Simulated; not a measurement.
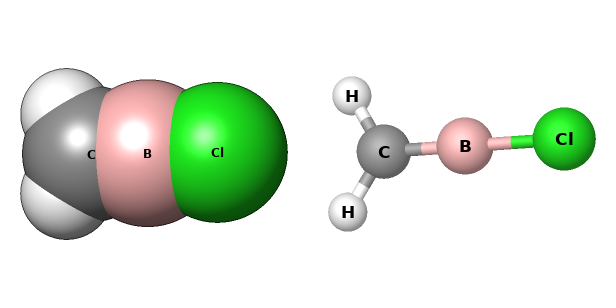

Two views of one molecule.

The geometry was computed by an optimisation with PBE0-D4/def2-TZVP.

Question: Give the formula.

Answer: CH₂BCl, 5 atoms: 1 carbon, 2 hydrogen, 1 boron and 1 chlorine.

Question: Count the bonded pairs by element.

Answer: 2 C–H, 1 C–B, 1 B–Cl. Sticks follow a distance rule.

The parts below concern this one geometry. Atoms keep their numbers from picture to picture.

### Vibrations

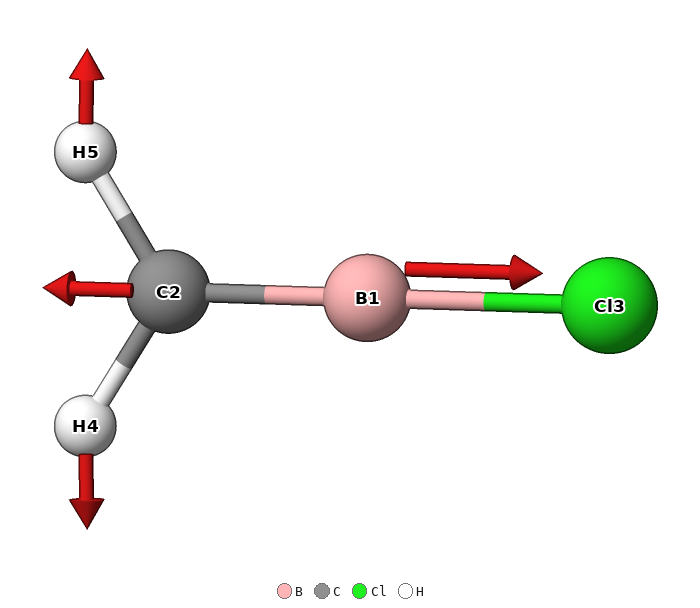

The arrows show one normal mode. Harmonic vibrations computed with RKS PBE0-D4/def2-TZVP at a stationary point of the same level.

Question: Estimate its harmonic wavenumber.

Answer: 1669 cm⁻¹; it is mode 7 of 9 counted from the lowest.

### Thermal motion

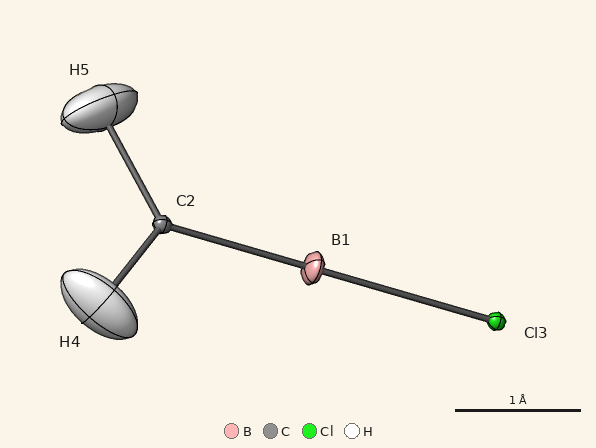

Displacement ellipsoids at the 50 % level, enlarged 1.5 times, from the internal vibrations of the free molecule (harmonic, no overall translation or rotation; no half-axis is drawn under 0.075 Å). Vibrations computed with RKS PBE0-D4/def2-TZVP. Temperature: 0 K (zero-point motion alone).

Question: Which atom moves most?

Answer: H4, H5, with U_eq = 0.0141 Å².

Question: Does H5 move more along its bond or across it?

Answer: Across it: the root-mean-square amplitude is 0.074 Å along the bond and up to 0.160 Å across, since bending and torsion are softer than stretching.

Give the displacement parameters, one line for each set of equivalent atoms.

```
  atom  U_eq (Å²)   rms amplitudes (Å)
    B1     0.0027  0.031, 0.058, 0.061
    C2    0.00088  0.023, 0.031, 0.034
   Cl3    0.00015  0.009, 0.010, 0.017
H4, H5     0.0141  0.074, 0.105, 0.160
```

### Dipole moment

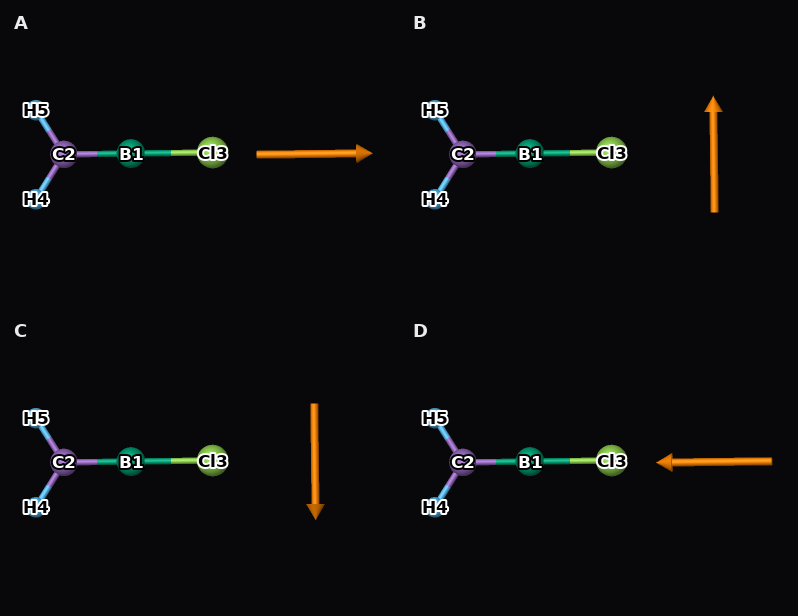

The same molecule four times, each with an arrow. Level of theory: RKS PBE0-D4/def2-TZVP.

Question: Which arrow points along the dipole moment, from the negative to the positive end?

Answer: A. The dipole moment is 0.75 D; it points from the side of H4, H5 to the side of Cl3 (the outermost atoms at the two ends).

Wall times with 5 atoms in the input: PBE0-D4/def2-TZVP relaxation, 24 s; PBE0-D4/def2-TZVP vibrational analysis, 53 s. They ran on 4 threads of Intel Xeon at 2.5 GHz. Launch command: `dft run in.yaml --threads 4 --pin off --events-out ev --progress --plain --max-ram 9574MiB`. Each time covers all that its run computed. The hosts were shared, so the times are rough. The program was a development build.
